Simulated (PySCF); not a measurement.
**GePH5: geometry relaxation**

GePH5, SMILES [PH2][GeH3], computed with PBE0-D3(BJ)/def2-SVP geometry optimisation, gas phase (PySCF 2.14.0).

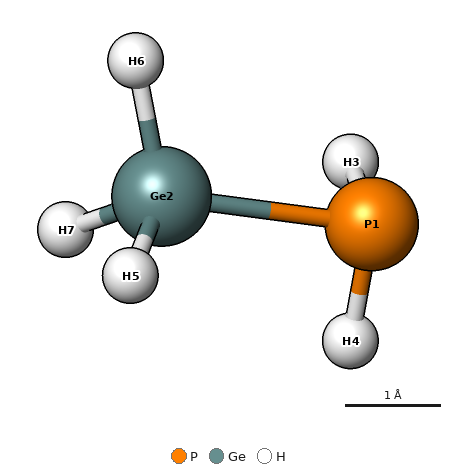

The starting structure (ball-and-stick view, seen at a tilt; atoms are numbered from 1 in the order of the input). Sticks mark near contacts.

Input file:
```
{"job": {"xc": "PBE0", "basis": "def2-SVP", "d3": "d3bj", "grid": 1, "shake": 0.01, "kind": "geom"}, "charge": 0, "multiplicity": 1}
P      1.300320    -0.149300     0.873070
Ge    -0.778540     0.169440    -0.094340
H      1.921530     0.537620    -0.164970
H      1.500130    -1.359570     0.263820
H     -1.809080    -0.686170     0.567240
H     -1.243360     1.593580     0.065300
H     -0.857050    -0.134700    -1.560050
```

The first line tells a small driver script what to run in PySCF; the rest is the geometry in Å.

Launched with:
```bash
OMP_NUM_THREADS=1 python <driver script> task.json out
```

Log:
```
step   0  E = -2420.58548809  max force = 0.025486
step   1  E = -2420.58984039  max force = 0.006071
step   2  E = -2420.59024461  max force = 0.001159
step   3  E = -2420.59025974  max force = 0.000240
step   4  E = -2420.59026412  max force = 0.000212
optimisation converged
```

Trajectory as extended XYZ (Å, eV, eV/Å), 5 frames, from step=0 to step=4:
```
7
Properties=species:S:1:pos:R:3:forces:R:3 step=0 energy=-65867.48611
P     1.3003   -0.1493    0.8731   -0.5432   0.8816   1.1458
Ge   -0.7785    0.1694   -0.0943    0.2375   0.0829   0.1381
H     1.9215    0.5376   -0.1650    0.4884   0.4864  -0.5731
H     1.5001   -1.3596    0.2638    0.1661  -1.3105  -0.5882
H    -1.8091   -0.6862    0.5672   -0.5017  -0.5742   0.5102
H    -1.2434    1.5936    0.0653   -0.0091   0.6467   0.1734
H    -0.8570   -0.1347   -1.5600    0.1620  -0.2130  -0.8062
7
Properties=species:S:1:pos:R:3:forces:R:3 step=1 energy=-65867.60454
P     1.4333   -0.0429    0.8189    0.1249  -0.2131  -0.3122
Ge   -0.6699    0.2302   -0.1395   -0.2305   0.0053  -0.1544
H     2.0813    0.6918   -0.2364   -0.0749  -0.1081   0.1612
H     1.6570   -1.3175    0.1710   -0.0464   0.3092   0.1648
H    -1.6911   -0.6908    0.5868    0.1935   0.1525  -0.1134
H    -1.0943    1.7098    0.0604    0.0480  -0.2049  -0.0266
H    -0.6779   -0.0998   -1.6625   -0.0146   0.0591   0.2804
7
Properties=species:S:1:pos:R:3:forces:R:3 step=2 energy=-65867.61554
P     1.4306   -0.0450    0.8148   -0.0004  -0.0423  -0.0596
Ge   -0.6718    0.2316   -0.1463   -0.0120   0.0062  -0.0206
H     2.0851    0.6833   -0.2281    0.0046  -0.0060   0.0257
H     1.6547   -1.3071    0.1758   -0.0076   0.0457   0.0361
H    -1.6744   -0.6833    0.5788    0.0131  -0.0075   0.0123
H    -1.0974    1.6968    0.0555    0.0010   0.0044   0.0036
H    -0.6885   -0.0955   -1.6519    0.0012  -0.0004   0.0026
7
Properties=species:S:1:pos:R:3:forces:R:3 step=3 energy=-65867.61595
P     1.4279   -0.0448    0.8134   -0.0124   0.0012  -0.0059
Ge   -0.6731    0.2325   -0.1499    0.0032   0.0063  -0.0059
H     2.0907    0.6825   -0.2234    0.0075   0.0027   0.0040
H     1.6535   -1.3058    0.1794    0.0004  -0.0042   0.0051
H    -1.6695   -0.6851    0.5799    0.0029  -0.0074   0.0081
H    -1.0998    1.6971    0.0542   -0.0004   0.0022   0.0007
H    -0.6914   -0.0955   -1.6547   -0.0011  -0.0008  -0.0061
7
Properties=species:S:1:pos:R:3:forces:R:3 step=4 energy=-65867.61607
P     1.4251   -0.0435    0.8134   -0.0072   0.0109   0.0094
Ge   -0.6739    0.2333   -0.1535    0.0052   0.0006  -0.0005
H     2.0957    0.6824   -0.2190    0.0032   0.0009  -0.0023
H     1.6524   -1.3058    0.1838    0.0015  -0.0107  -0.0033
H    -1.6653   -0.6871    0.5802   -0.0002  -0.0022   0.0003
H    -1.1023    1.6972    0.0520   -0.0012   0.0001  -0.0013
H    -0.6934   -0.0956   -1.6582   -0.0014   0.0005  -0.0023
```

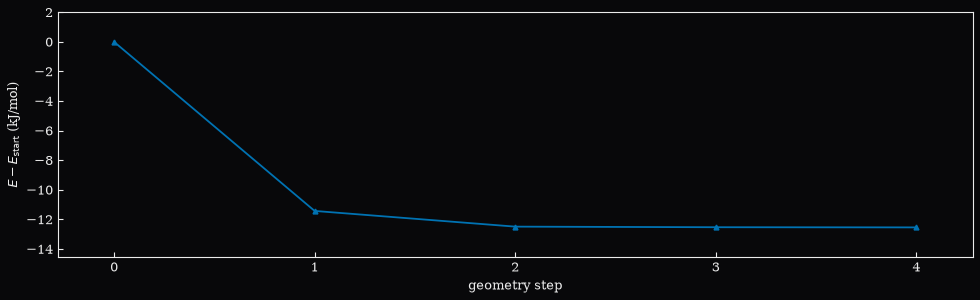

Progress of the relaxation, step by step (steps are counted from 0).

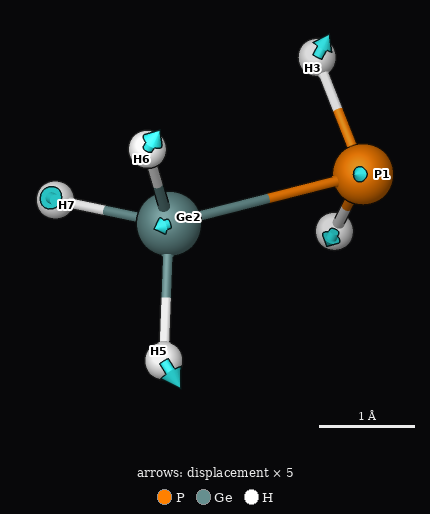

The starting structure with the displacements as teal arrows, magnified 5 times (ball-and-stick view, seen at a tilt). The two geometries are laid on each other by the best rigid fit. The atom that moves furthest after the best rigid fit is H5 (0.072 Å). Largest moves by element: H 0.072 Å, Ge 0.039 Å, P 0.032 Å. Distances before and after: P1–H4 1.370 → 1.429 Å, Ge2–H5 1.494 → 1.539 Å, Ge2–H7 1.499 → 1.540 Å, P1–H3 1.391 → 1.429 Å. Among the angles that change: P1–Ge2–H5 110.8° → 108.2°, H5–Ge2–H6 106.4° → 109.0°, Ge2–P1–H3 91.2° → 93.6°. After 4 geometry steps the energy has fallen by 12.5 kJ/mol. Largest force component: 1.3 eV/Å at the start, 0.011 eV/Å at the end. (Atoms are counted from 1 in the order of the input.)

Key numbers:

| quantity | value |
| --- | --- |
| outcome | converged |
| total energy | −2420.590264 hartree |
| dipole moment | 0.86 D |
| point group | Cs |
| hardware | 1 CPU thread, shared host |
| wall time | 8.5 s |
| peak memory | 0.32 GiB |

Hardware used: one thread of Arm Neoverse V2. The machine was shared with other jobs.
